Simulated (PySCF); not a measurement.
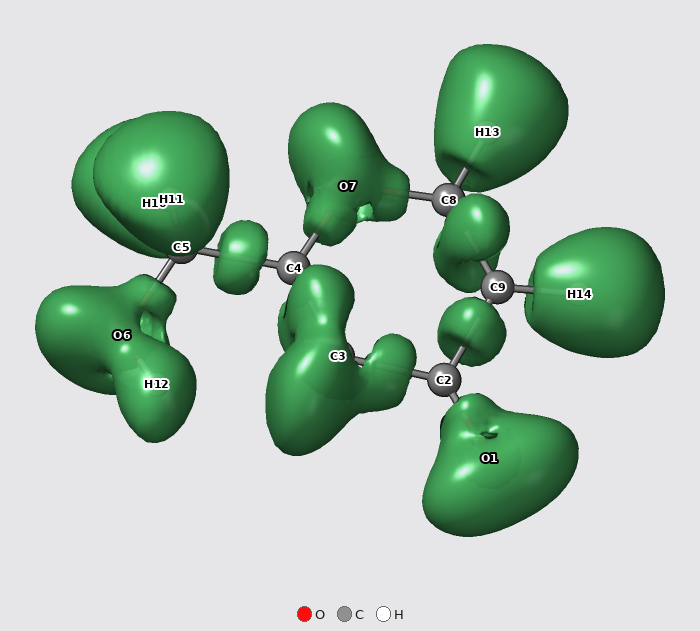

Figure 1: C$_{6}$H$_{5}$O$_{3}$ (SMILES O=c1[c]c(CO)occ1) (doublet). Isosurface of the ELF at 0.75 (green), seen at a tilt. Only the valence region is drawn (cores and ρ < 0.01 e/Å³ removed).

Geometry: GFN2-xTB.

Method: UKS B3LYP, pcH-1 on C H O, non-relativistic, mean-field spin-orbit, GIAO in PySCF.

```yaml
atoms:
  - { symbol: O, position_ang: [-2.1214, 2.0650, -0.9313] }
  - { symbol: C, position_ang: [-1.4766, 1.1183, -0.5475] }
  - { symbol: C, position_ang: [-0.0678, 0.9867, -0.3272] }
  - { symbol: C, position_ang: [0.5685, -0.1028, 0.0892] }
  - { symbol: C, position_ang: [2.0530, -0.1778, 0.3286] }
  - { symbol: O, position_ang: [2.7676, 0.8295, -0.3218] }
  - { symbol: O, position_ang: [-0.0923, -1.2701, 0.3823] }
  - { symbol: C, position_ang: [-1.4132, -1.2430, 0.2176] }
  - { symbol: C, position_ang: [-2.1114, -0.1797, -0.2045] }
  - { symbol: H, position_ang: [2.4363, -1.1337, -0.0406] }
  - { symbol: H, position_ang: [2.2251, -0.1433, 1.4192] }
  - { symbol: H, position_ang: [2.2882, 1.6630, -0.2298] }
  - { symbol: H, position_ang: [-1.8745, -2.1907, 0.4640] }
  - { symbol: H, position_ang: [-3.1824, -0.2219, -0.3203] }
```

What do the ELF domains correspond to?

Answer. At this value the surface marks out three regions between bonded C–C atoms (shared pairs), four regions around hydrogen nuclei, one region on C in which the atom's valence shell and bonds are merged, two regions on O in which the atom's valence shell and bonds are merged and one joined region spread over several atoms (H, O), in which their bonds and any lone pairs are merged.

Values along some short contacts:
C–O (1.21 Å): the ELF peaks at about 0.85 between the atoms (a short, multiple covalent bond). C–C (1.33 Å): the ELF peaks at about 0.90 between the atoms; a multiple bond.

Cost: the PySCF run behind this (14 atoms in its input) took 87 s of wall time on one thread of Arm Neoverse V2, with a peak memory of 1 GiB. The host was shared, so the time is rough.
